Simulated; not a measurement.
**Molecular dynamics of CO$_{2}$ (part 1 of 2)**

The run: molecular dynamics of CO$_{2}$ (disordered cell, 24 atoms in the cell). Method and program: DFT PBE-D3(BJ), scalar-relativistic, plane waves, PAW, no spin polarisation.

It belongs to a series of runs on one base structure; here: dynamics from the start. Figures and captions count atoms from 1; the log counts them from 0 in places.

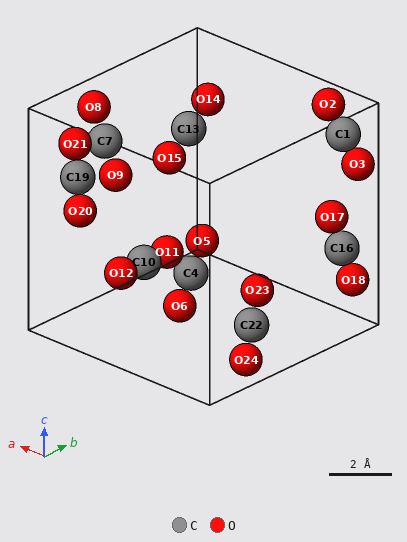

The input geometry (spheres-only view of the cell of the calculation, seen at an oblique angle; atoms are numbered from 1 in the order of the input).

### Input
```yaml
accuracy: low
crystal:
  lattice:
    - [8.08248, 0.0, 0.0]
    - [0.0, 8.08248, 0.0]
    - [0.0, 0.0, 8.08248]
  atoms:
    - { symbol: C, position: [0.0772867, 0.87424293, 0.87799556] }
    - { symbol: O, position: [0.19022546, 0.90770492, 0.96213179] }
    - { symbol: O, position: [-0.03615775, 0.83985857, 0.7942308] }
    - { symbol: C, position: [0.34038863, 0.25462883, 0.38842282] }
    - { symbol: O, position: [0.32223895, 0.30211498, 0.52397493] }
    - { symbol: O, position: [0.35738176, 0.2067695, 0.25267783] }
    - { symbol: C, position: [0.64101316, 0.06688865, 0.95003685] }
    - { symbol: O, position: [0.70709762, 0.07395672, 1.07882703] }
    - { symbol: O, position: [0.57573377, 0.06099644, 0.82069686] }
    - { symbol: C, position: [0.79115208, 0.45917844, 0.20959004] }
    - { symbol: O, position: [0.67295294, 0.46915493, 0.2927616] }
    - { symbol: O, position: [0.9088846, 0.44908781, 0.12519024] }
    - { symbol: C, position: [0.67231353, 0.59739757, 0.80264654] }
    - { symbol: O, position: [0.63049366, 0.66626853, 0.92328568] }
    - { symbol: O, position: [0.71368292, 0.52726215, 0.68304963] }
    - { symbol: C, position: [0.06987261, 0.85878141, 0.37237191] }
    - { symbol: O, position: [0.17304996, 0.90844208, 0.46154651] }
    - { symbol: O, position: [-0.03411861, 0.80968775, 0.28409098] }
    - { symbol: C, position: [0.940222, 0.22784258, 0.62747805] }
    - { symbol: O, position: [0.92208402, 0.22244336, 0.48385616] }
    - { symbol: O, position: [0.95906841, 0.23173383, 0.77098203] }
    - { symbol: C, position: [0.27752032, 0.54622377, 0.06983234] }
    - { symbol: O, position: [0.28525692, 0.5885674, 0.20815152] }
    - { symbol: O, position: [0.27015152, 0.50461846, -0.06868833] }
basis:
  ecutwfc: 420.0
kpoints:
  mp_grid: { grid: [1, 1, 1] }
hamiltonian:
  xc: pbe
  dispersion: d3bj
scf:
  occupations: { method: fermi_dirac, width: 0.02 }
  lower_state_search: "off"
md:
  timestep: 1.5
  n_steps: 300
  ensemble: nvt_langevin
  temperature: 1500.0
  initial_velocities: maxwell_boltzmann
  seed: 857593
  friction: 0.02
```

Command:
```bash
dft run input.yaml --threads 1 --pin off --max-ram 3072MiB --backend cpu --events-out ev --progress --plain --runs-dir out
```

### Output
```
Warning: md: disabling space-group detection — thermal motion breaks the input geometry's symmetry, so no spatial operation reduces the k-mesh or symmetrises the density; time reversal is kept, so that k and −k are solved as one point where they differ and the mesh holds both, and exact exchange and, on two spinor components, a DFT+U term hold to it where the run has them: on two components no moment then forms, and a state that bears one, which a typed moment (crystal.atoms[].spin; refused beside efield: under a hybrid functional) reaches, can lie lower, under hf by electronvolts; crystal.symmetry.detect: false (a key that needs symmetry detection or time reversal refuses this as the deck is read) with time_reversal: false beside it drops time reversal too
Engine: dft, aarch64-unknown-linux-gnu
Pseudopotentials: kind: paw
Pseudopotential: C, paw, valence charge 4, recommended cutoff 420 eV (normal), C.paw
Pseudopotential: O, paw, valence charge 6, recommended cutoff 420 eV (normal), O.paw
Functional definition: PBE
  parameter kappa = 0.804
  parameter beta = 0.06672455060314922
  exchange = pbe_x(kappa = kappa, mu = beta*pi^2/3)
  correlation = pbe_c(beta = beta)
Crystal: 24 atoms, lattice volume = 528.000 Å³
Basis set: ecut = 420 eV, 10395 PW (Γ), exchange–correlation on 120×120×120 points (8 copies of the dense FFT grid, shifted against one another)
Bands: 88, of which v1, the nominal top of the filled ones, is band 64 counted from 1 (63 counted from 0)
Symmetry: 1 space group operations
k-points: 1
Non-local potential: C, projectors of the file, l = 0: 2, l = 1: 2, l = 2: 1
Non-local potential: O, projectors of the file, l = 0: 2, l = 1: 2, l = 2: 1
PAW form: soft (Blöchl's): semilocal exchange-correlation on the pseudo side does not see the compensation charge
PAW one-centre angular grid: C, 110 points (default); XC on 64 Gauss nodes
PAW one-centre angular grid: O, 110 points (default); XC on 64 Gauss nodes
Initial density: superposition of atomic densities (neutral atoms: chi_scale 0, normalization atom), corrected by the library's trained network
Initial wavefunctions: pseudopotential atomic-orbital guess
Functional: x = pbe(κ = 0.804, μ = 0.2195149727645171), c = pbe(β = 0.06672455060314922)
SCF iter   1: F=—  HF=-11080.147143 eV  |F-HF|=—  |Δ(HF+E_count)|=         —  Δρ=5.09e-3  dr2=1.25e-1  ethr=1.77e-3  ⟨swp⟩=6.0  Hψ=359  notcnv=0  defer=7
preconditioner: auto → Resta (q_TF=auto, 2.154 Å⁻¹)  ε∞=2.4  [insulator: Δε(μ)=6.525 eV  Ē_g=15.620 eV  σ=0.020 eV  W_gap=1.00  n_scr=80 (ndim 8)  ℏωp=18.3 eV  f_vac=0.401  D(μ)=0.00/eV (n_scr^D=0)  ε∞_Penn≈2.4  vacuum switching on, ρ_ref=1.8e-2 e/Å³]
SCF iter   2: F=—  HF=-11080.139822 eV  |F-HF|=—  |Δ(HF+E_count)|=   7.32e-3  Δρ=2.89e-3  dr2=2.50e-2  ethr=9.79e-5  ⟨swp⟩=2.0  Hψ=160  notcnv=0  defer=17
SCF iter   3: F=—  HF=-11080.139118 eV  |F-HF|=—  |Δ(HF+E_count)|=   7.04e-4  Δρ=1.39e-3  dr2=8.01e-3  ethr=1.96e-5  ⟨swp⟩=4.0  Hψ=142  notcnv=0  defer=17
SCF iter   4: F=—  HF=-11080.138503 eV  |F-HF|=—  |Δ(HF+E_count)|=   6.15e-4  Δρ=5.26e-4  dr2=1.22e-3  ethr=6.26e-6  ⟨swp⟩=3.0  Hψ=131  notcnv=0  defer=17
SCF iter   5: F=—  HF=-11080.138336 eV  |F-HF|=—  |Δ(HF+E_count)|=   1.67e-4  Δρ=1.80e-4  dr2=1.39e-4  ethr=9.53e-7  ⟨swp⟩=2.0  Hψ=128  notcnv=0  defer=17
SCF iter   6: F=—  HF=-11080.138337 eV  |F-HF|=—  |Δ(HF+E_count)|=   1.12e-6  Δρ=5.87e-5  dr2=1.21e-5  ethr=1.08e-7  ⟨swp⟩=2.0  Hψ=113  notcnv=0  defer=17
SCF iter   7: F=—  HF=-11080.139116 eV  |F-HF|=—  |Δ(HF+E_count)|=   7.79e-4  Δρ=3.41e-5  dr2=5.14e-6  ethr=9.47e-9  ⟨swp⟩=2.0  Hψ=147  notcnv=0  defer=17
SCF iter   8: F=—  HF=-11080.139116 eV  |F-HF|=—  |Δ(HF+E_count)|=   2.25e-7  Δρ=4.83e-6  dr2=6.55e-8  ethr=4.02e-9  ⟨swp⟩=2.0  Hψ=125  notcnv=0  defer=17
SCF iter   9: F=-11080.139116 eV  HF=-11080.139116 eV  |F-HF|=1.59e-9  |Δ(HF+E_count)|=   3.03e-8  Δρ=1.59e-6  dr2=8.14e-9  ethr=1.87e-11  ⟨swp⟩=5.0  Hψ=285  notcnv=0
SCF 1 converged in 9 iterations: F = -11080.139116 eV  dr2 = 8.14e-9
  greatest PAW one-centre occupation: 0.885 electrons in one spin orbital (limit 2), on the O atom at site 1 (counted from 0), in its partial waves of l = 0
md step     0: t =     0.00 fs  T =  1437.5 K  F+E_penalty+E_count = -11080.13911601 eV  E_kin = 4.459470 eV  (9 SCF iters)
Initial density: handed on by an earlier stage of this run
Initial wavefunctions: those handed on with the density
iter 1 solved again at ethr=1.19e-4 eV; its pass at ethr=3.10e-3 eV (dr2=1.53e-1 eV) is discarded
SCF iter   1: F=—  HF=-11079.786064 eV  |F-HF|=—  |Δ(HF+E_count)|=         —  Δρ=7.87e-3  dr2=1.62e-1  ethr=1.19e-4  ⟨swp⟩=3.0  Hψ=443  notcnv=0
preconditioner: auto → Resta (q_TF=auto, 2.154 Å⁻¹)  ε∞=2.4  [insulator: Δε(μ)=6.425 eV  Ē_g=15.699 eV  σ=0.020 eV  W_gap=1.00  n_scr=80 (ndim 8)  ℏωp=18.3 eV  f_vac=0.396  D(μ)=0.00/eV (n_scr^D=0)  ε∞_Penn≈2.4  vacuum switching on, ρ_ref=1.8e-2 e/Å³]
SCF iter   2: F=—  HF=-11079.735305 eV  |F-HF|=—  |Δ(HF+E_count)|=   5.08e-2  Δρ=3.19e-3  dr2=2.53e-2  ethr=1.19e-4  ⟨swp⟩=3.0  Hψ=177  notcnv=0
SCF iter   3: F=—  HF=-11079.729773 eV  |F-HF|=—  |Δ(HF+E_count)|=   5.53e-3  Δρ=1.30e-3  dr2=7.49e-3  ethr=1.98e-5  ⟨swp⟩=2.0  Hψ=176  notcnv=0
SCF iter   4: F=—  HF=-11079.728335 eV  |F-HF|=—  |Δ(HF+E_count)|=   1.44e-3  Δρ=3.50e-4  dr2=5.23e-4  ethr=5.86e-6  ⟨swp⟩=2.0  Hψ=161  notcnv=0
SCF iter   5: F=—  HF=-11079.728312 eV  |F-HF|=—  |Δ(HF+E_count)|=   2.36e-5  Δρ=1.62e-4  dr2=9.99e-5  ethr=4.09e-7  ⟨swp⟩=2.0  Hψ=137  notcnv=0
SCF iter   6: F=—  HF=-11079.728384 eV  |F-HF|=—  |Δ(HF+E_count)|=   7.28e-5  Δρ=3.98e-5  dr2=4.72e-6  ethr=7.80e-8  ⟨swp⟩=2.0  Hψ=144  notcnv=0
SCF iter   7: F=—  HF=-11079.729095 eV  |F-HF|=—  |Δ(HF+E_count)|=   7.10e-4  Δρ=1.99e-5  dr2=1.88e-6  ethr=3.69e-9  ⟨swp⟩=2.0  Hψ=144  notcnv=0
SCF iter   8: F=—  HF=-11079.729094 eV  |F-HF|=—  |Δ(HF+E_count)|=   3.06e-7  Δρ=5.43e-6  dr2=1.15e-7  ethr=1.47e-9  ⟨swp⟩=2.0  Hψ=150  notcnv=0
SCF iter   9: F=-11079.729094 eV  HF=-11079.729094 eV  |F-HF|=1.32e-9  |Δ(HF+E_count)|=   2.61e-9  Δρ=1.69e-6  dr2=9.59e-9  ethr=1.87e-11  ⟨swp⟩=4.0  Hψ=284  notcnv=0
SCF 2 converged in 9 iterations: F = -11079.729094 eV  dr2 = 9.59e-9
  greatest PAW one-centre occupation: 0.888 electrons in one spin orbital (limit 2), on the O atom at site 5 (counted from 0), in its partial waves of l = 0
md step     1: t =     1.50 fs  T =  1327.5 K  F+E_penalty+E_count = -11079.72909425 eV  E_kin = 4.118151 eV  (9 SCF iters)
[... from here on the SCF iterations and repeated set-up lines of each step are left out, up to the last step ...]
md step     2: t =     3.00 fs  T =  1079.3 K  F+E_penalty+E_count = -11079.01151684 eV  E_kin = 3.348288 eV  (9 SCF iters)
md step     3: t =     4.50 fs  T =  1000.8 K  F+E_penalty+E_count = -11078.67722084 eV  E_kin = 3.104648 eV  (9 SCF iters)
md step     4: t =     6.00 fs  T =   956.5 K  F+E_penalty+E_count = -11078.59065643 eV  E_kin = 2.967225 eV  (9 SCF iters)
md step     5: t =     7.50 fs  T =   951.6 K  F+E_penalty+E_count = -11078.42495235 eV  E_kin = 2.952144 eV  (8 SCF iters)
md step     6: t =     9.00 fs  T =   879.5 K  F+E_penalty+E_count = -11078.03343638 eV  E_kin = 2.728574 eV  (9 SCF iters)
md step     7: t =    10.50 fs  T =   828.8 K  F+E_penalty+E_count = -11077.86503999 eV  E_kin = 2.571265 eV  (8 SCF iters)
md step     8: t =    12.00 fs  T =   852.3 K  F+E_penalty+E_count = -11078.10086978 eV  E_kin = 2.643979 eV  (10 SCF iters)
md step     9: t =    13.50 fs  T =   975.2 K  F+E_penalty+E_count = -11078.25365059 eV  E_kin = 3.025219 eV  (9 SCF iters)
md step    10: t =    15.00 fs  T =   922.6 K  F+E_penalty+E_count = -11078.01623380 eV  E_kin = 2.862003 eV  (10 SCF iters)
md step    11: t =    16.50 fs  T =   996.9 K  F+E_penalty+E_count = -11077.84317463 eV  E_kin = 3.092689 eV  (9 SCF iters)
md step    12: t =    18.00 fs  T =  1181.8 K  F+E_penalty+E_count = -11078.18107268 eV  E_kin = 3.666308 eV  (9 SCF iters)
md step    13: t =    19.50 fs  T =  1382.3 K  F+E_penalty+E_count = -11078.68904531 eV  E_kin = 4.288316 eV  (9 SCF iters)
md step    14: t =    21.00 fs  T =  1547.3 K  F+E_penalty+E_count = -11078.89325594 eV  E_kin = 4.800138 eV  (9 SCF iters)
md step    15: t =    22.50 fs  T =  1470.8 K  F+E_penalty+E_count = -11078.74262257 eV  E_kin = 4.562826 eV  (9 SCF iters)
md step    16: t =    24.00 fs  T =  1496.7 K  F+E_penalty+E_count = -11078.75518742 eV  E_kin = 4.643247 eV  (9 SCF iters)
md step    17: t =    25.50 fs  T =  1542.3 K  F+E_penalty+E_count = -11078.96122244 eV  E_kin = 4.784682 eV  (8 SCF iters)
md step    18: t =    27.00 fs  T =  1615.3 K  F+E_penalty+E_count = -11079.13161641 eV  E_kin = 5.010934 eV  (8 SCF iters)
md step    19: t =    28.50 fs  T =  1638.7 K  F+E_penalty+E_count = -11078.88559798 eV  E_kin = 5.083652 eV  (8 SCF iters)
md step    20: t =    30.00 fs  T =  1500.1 K  F+E_penalty+E_count = -11078.18579186 eV  E_kin = 4.653717 eV  (10 SCF iters)
md step    21: t =    31.50 fs  T =  1439.9 K  F+E_penalty+E_count = -11077.65622919 eV  E_kin = 4.466771 eV  (8 SCF iters)
md step    22: t =    33.00 fs  T =  1523.2 K  F+E_penalty+E_count = -11077.79102775 eV  E_kin = 4.725374 eV  (8 SCF iters)
md step    23: t =    34.50 fs  T =  1732.6 K  F+E_penalty+E_count = -11078.18439074 eV  E_kin = 5.374859 eV  (8 SCF iters)
md step    24: t =    36.00 fs  T =  1599.4 K  F+E_penalty+E_count = -11078.12531331 eV  E_kin = 4.961748 eV  (9 SCF iters)
md step    25: t =    37.50 fs  T =  1536.5 K  F+E_penalty+E_count = -11077.69457597 eV  E_kin = 4.766496 eV  (8 SCF iters)
md step    26: t =    39.00 fs  T =  1347.6 K  F+E_penalty+E_count = -11077.38270985 eV  E_kin = 4.180602 eV  (8 SCF iters)
md step    27: t =    40.50 fs  T =  1404.3 K  F+E_penalty+E_count = -11077.48761086 eV  E_kin = 4.356487 eV  (9 SCF iters)
md step    28: t =    42.00 fs  T =  1523.9 K  F+E_penalty+E_count = -11077.55464846 eV  E_kin = 4.727529 eV  (8 SCF iters)
md step    29: t =    43.50 fs  T =  1442.2 K  F+E_penalty+E_count = -11077.24776623 eV  E_kin = 4.473929 eV  (9 SCF iters)
md step    30: t =    45.00 fs  T =  1449.3 K  F+E_penalty+E_count = -11077.10186240 eV  E_kin = 4.496186 eV  (10 SCF iters)
md step    31: t =    46.50 fs  T =  1471.4 K  F+E_penalty+E_count = -11077.46556285 eV  E_kin = 4.564521 eV  (8 SCF iters)
md step    32: t =    48.00 fs  T =  1648.8 K  F+E_penalty+E_count = -11077.94560353 eV  E_kin = 5.115100 eV  (8 SCF iters)
md step    33: t =    49.50 fs  T =  1781.7 K  F+E_penalty+E_count = -11078.16009802 eV  E_kin = 5.527152 eV  (8 SCF iters, 3 dispersion substeps)
md step    34: t =    51.00 fs  T =  1796.1 K  F+E_penalty+E_count = -11078.15218748 eV  E_kin = 5.572056 eV  (8 SCF iters, 3 dispersion substeps)
md step    35: t =    52.50 fs  T =  1749.4 K  F+E_penalty+E_count = -11078.03696868 eV  E_kin = 5.427031 eV  (8 SCF iters, 3 dispersion substeps)
md step    36: t =    54.00 fs  T =  1632.1 K  F+E_penalty+E_count = -11077.73271695 eV  E_kin = 5.063065 eV  (8 SCF iters, 3 dispersion substeps)
md step    37: t =    55.50 fs  T =  1594.9 K  F+E_penalty+E_count = -11077.42880346 eV  E_kin = 4.947705 eV  (9 SCF iters, 3 dispersion substeps)
md step    38: t =    57.00 fs  T =  1434.7 K  F+E_penalty+E_count = -11077.21904336 eV  E_kin = 4.450880 eV  (8 SCF iters, 3 dispersion substeps)
md step    39: t =    58.50 fs  T =  1282.3 K  F+E_penalty+E_count = -11077.02658394 eV  E_kin = 3.977869 eV  (9 SCF iters, 3 dispersion substeps)
md step    40: t =    60.00 fs  T =  1347.5 K  F+E_penalty+E_count = -11076.98578265 eV  E_kin = 4.180301 eV  (9 SCF iters, 3 dispersion substeps)
md step    41: t =    61.50 fs  T =  1225.9 K  F+E_penalty+E_count = -11077.11311650 eV  E_kin = 3.803175 eV  (8 SCF iters, 3 dispersion substeps)
md step    42: t =    63.00 fs  T =  1275.0 K  F+E_penalty+E_count = -11077.30388571 eV  E_kin = 3.955393 eV  (8 SCF iters, 3 dispersion substeps)
md step    43: t =    64.50 fs  T =  1367.1 K  F+E_penalty+E_count = -11077.16690291 eV  E_kin = 4.241227 eV  (8 SCF iters, 3 dispersion substeps)
md step    44: t =    66.00 fs  T =  1293.8 K  F+E_penalty+E_count = -11076.56218065 eV  E_kin = 4.013791 eV  (8 SCF iters, 3 dispersion substeps)
md step    45: t =    67.50 fs  T =  1158.6 K  F+E_penalty+E_count = -11076.18785978 eV  E_kin = 3.594181 eV  (9 SCF iters, 3 dispersion substeps)
md step    46: t =    69.00 fs  T =  1166.6 K  F+E_penalty+E_count = -11076.42079953 eV  E_kin = 3.619041 eV  (10 SCF iters, 3 dispersion substeps)
md step    47: t =    70.50 fs  T =  1302.1 K  F+E_penalty+E_count = -11076.77870381 eV  E_kin = 4.039288 eV  (10 SCF iters, 3 dispersion substeps)
md step    48: t =    72.00 fs  T =  1371.8 K  F+E_penalty+E_count = -11076.86415351 eV  E_kin = 4.255627 eV  (9 SCF iters, 3 dispersion substeps)
md step    49: t =    73.50 fs  T =  1438.6 K  F+E_penalty+E_count = -11076.94807446 eV  E_kin = 4.462870 eV  (9 SCF iters, 3 dispersion substeps)
md step    50: t =    75.00 fs  T =  1378.7 K  F+E_penalty+E_count = -11077.06800583 eV  E_kin = 4.277091 eV  (10 SCF iters, 3 dispersion substeps)
md step    51: t =    76.50 fs  T =  1391.9 K  F+E_penalty+E_count = -11077.03363743 eV  E_kin = 4.317863 eV  (8 SCF iters, 3 dispersion substeps)
md step    52: t =    78.00 fs  T =  1448.5 K  F+E_penalty+E_count = -11076.79953721 eV  E_kin = 4.493455 eV  (9 SCF iters, 3 dispersion substeps)
md step    53: t =    79.50 fs  T =  1387.8 K  F+E_penalty+E_count = -11076.48152696 eV  E_kin = 4.305207 eV  (8 SCF iters, 3 dispersion substeps)
md step    54: t =    81.00 fs  T =  1416.9 K  F+E_penalty+E_count = -11076.41310482 eV  E_kin = 4.395637 eV  (9 SCF iters, 3 dispersion substeps)
md step    55: t =    82.50 fs  T =  1480.5 K  F+E_penalty+E_count = -11076.67045306 eV  E_kin = 4.592957 eV  (9 SCF iters, 3 dispersion substeps)
md step    56: t =    84.00 fs  T =  1460.9 K  F+E_penalty+E_count = -11077.09487012 eV  E_kin = 4.531942 eV  (9 SCF iters, 3 dispersion substeps)
md step    57: t =    85.50 fs  T =  1502.5 K  F+E_penalty+E_count = -11077.35698736 eV  E_kin = 4.661107 eV  (9 SCF iters, 3 dispersion substeps)
md step    58: t =    87.00 fs  T =  1476.2 K  F+E_penalty+E_count = -11077.22178634 eV  E_kin = 4.579672 eV  (8 SCF iters, 3 dispersion substeps)
md step    59: t =    88.50 fs  T =  1415.8 K  F+E_penalty+E_count = -11076.91865133 eV  E_kin = 4.392220 eV  (8 SCF iters, 3 dispersion substeps)
preconditioner: auto → Resta (q_TF=auto, 2.154 Å⁻¹)  ε∞=2.4  [insulator: Δε(μ)=
[...]
SCF iter   6: F=—  HF=-11077.959171 eV  |F-HF|=—  |Δ(HF+E_count)|=   1.91e-5  Δρ=5.13e-5  dr2=1.45e-5  ethr=1.27e-7  ⟨swp⟩=2.0  Hψ=145  notcnv=0
SCF iter   7: F=—  HF=-11077.959826 eV  |F-HF|=—  |Δ(HF+E_count)|=   6.55e-4  Δρ=4.70e-5  dr2=1.13e-5  ethr=1.13e-8  ⟨swp⟩=2.0  Hψ=146  notcnv=0
SCF iter   8: F=—  HF=-11077.959825 eV  |F-HF|=—  |Δ(HF+E_count)|=   1.80e-6  Δρ=7.41e-6  dr2=2.76e-7  ethr=8.83e-9  ⟨swp⟩=2.0  Hψ=140  notcnv=0
SCF iter   9: F=—  HF=-11077.959825 eV  |F-HF|=—  |Δ(HF+E_count)|=   2.90e-8  Δρ=4.81e-6  dr2=1.17e-7  ethr=2.16e-10  ⟨swp⟩=2.0  Hψ=150  notcnv=0
SCF iter  10: F=—  HF=-11077.959825 eV  |F-HF|=—  |Δ(HF+E_count)|=   1.53e-8  Δρ=2.91e-6  dr2=4.27e-8  ethr=9.12e-11  ⟨swp⟩=2.0  Hψ=148  notcnv=0
SCF iter  11: F=-11077.959825 eV  HF=-11077.959825 eV  |F-HF|=5.22e-9  |Δ(HF+E_count)|=   6.54e-9  Δρ=1.21e-6  dr2=7.88e-9  ethr=1.87e-11  ⟨swp⟩=4.0  Hψ=264  notcnv=0
SCF 301 converged in 11 iterations: F = -11077.959825 eV  dr2 = 7.88e-9
  greatest PAW one-centre occupation: 0.894 electrons in one spin orbital (limit 2), on the O atom at site 5 (counted from 0), in its partial waves of l = 0
md step   300: t =   450.00 fs  T =  1285.1 K  F+E_penalty+E_count = -11077.95982465 eV  E_kin = 3.986537 eV  (11 SCF iters, 3 dispersion substeps)
```

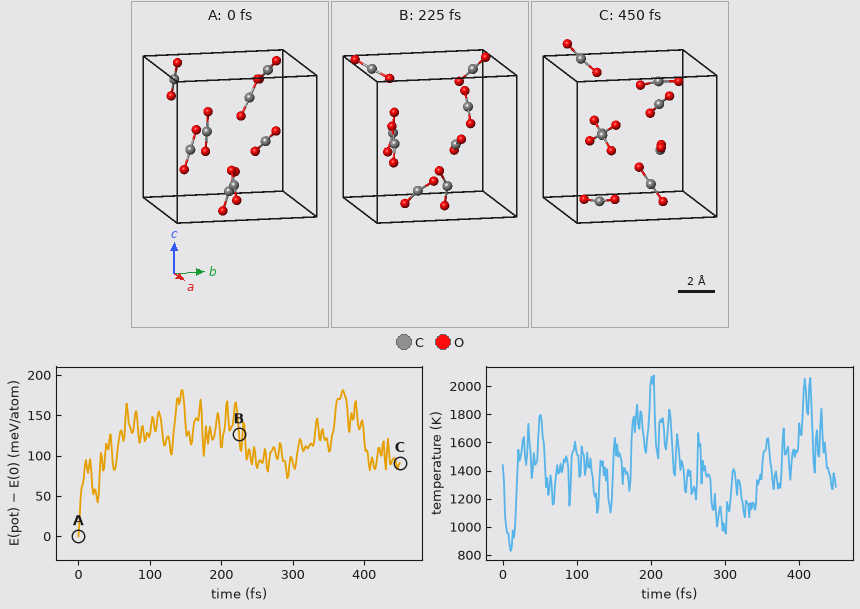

Frames of the molecular dynamics (ball-and-stick, simulation cell, seen slightly off an axis) above the curves, on which the letters mark them. The trajectory kept here has 301 frames over 450 fs. The temperature starts at 1438 K, ranges from 829 to 2077 K and averages 1407 K over the second half. The potential energy ends 90.8 meV/atom above its first value. With the common drift removed, the root-mean-square displacement is 1.67 Å, and O9 has moved furthest (3.37 Å).

```
SCF converged after 11 iterations
Free energy (F): -11077.959825 eV
Harris-Foulkes:  -11077.959825 eV  (|F-HF|=5.22e-9)
Internal energy: -11077.959825 eV  (E = F + TS)
E sigma→0 (E₀):  -11077.959825 eV
Fermi energy:    -1.167711 eV
--- Per-component energies (eV) ---
  E_band       = -1458.883959
  E_kinetic    = 3488.518674
  E_local      = -12273.295585  (includes V_loc(G=0)·N_el)
  E_nonlocal   = 1003.723718
  E_hartree    = 4445.426987
  E_xc         = -1532.444392
  E_vxc        = -1936.661950  (∫ρ·V_xc dr)
  E_paw        = -3328.426639  (= ΣΔE_a)
  E_vpaw       = -632.061971  (= ΣTr[D̂ρ^β])
  E_aug_tail   = 0.039205  (compensation charges beyond the density's cutoff)
  E_ewald      = -2880.472962
  E_disp       = -1.028831  (pairwise vdW)
  E_smearing   = -0.000000  (= −TS)
  E_closure    = -0.000000  (closes the sum)
  Σ components = -11077.959825   (vs F -11077.959825, Δ=0.00e0)
```

The PBE-D3(BJ) dynamics run behind this (24 atoms in its input) needed 19 min on one thread of Arm Neoverse V1, with a peak memory of 0.56 GiB. The host was shared with other jobs. The program was a development build.
